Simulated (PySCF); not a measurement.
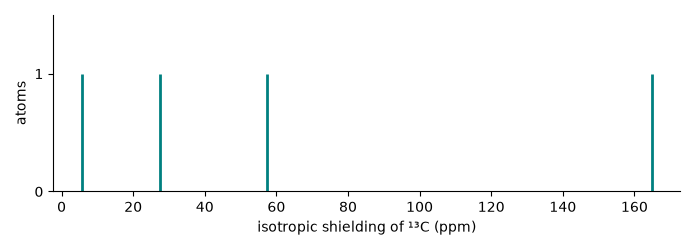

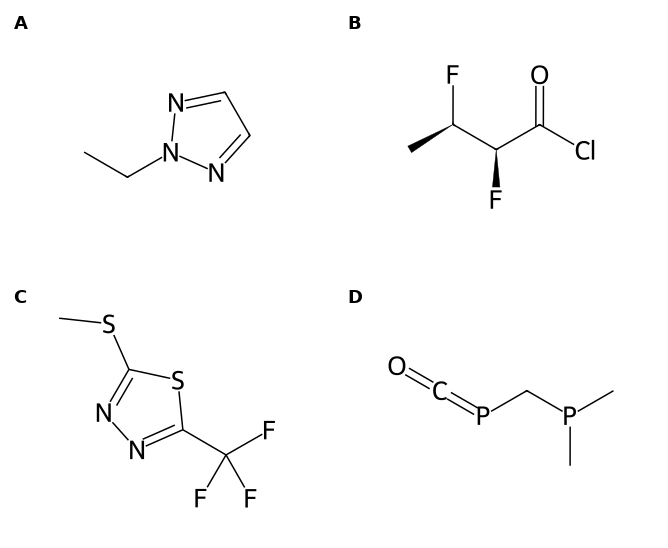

The sticks are computed shieldings of one of the molecules, for one fixed geometry (GFN2-xTB) with near-equal lines merged to their mean. Low shielding means a high chemical shift. Method: GIAO PBE0/pcSseg-1 NMR shielding, non-relativistic, gas phase (PySCF 2.14.0).

Question: Match the spectrum to a structure.

Answer: C, `CSc1nnc(C(F)(F)F)s1`. Its 4 C atoms give lines at 5.6, 27.4, 57.5, 164.8 ppm.

The geometry is semi-empirical. Around P such bond lengths and angles can be off by a tenth of an ångström or more and by several degrees, and values that hang on the shape move with them.

Cost: 4 timed runs behind this (PBE0/pcSseg-1 NMR shielding; inputs of 13 to 15 atoms) took 18 to 52 s of wall time each, on one thread of Arm Neoverse V1 or Arm Neoverse V2. The hosts were shared, so the times are rough.
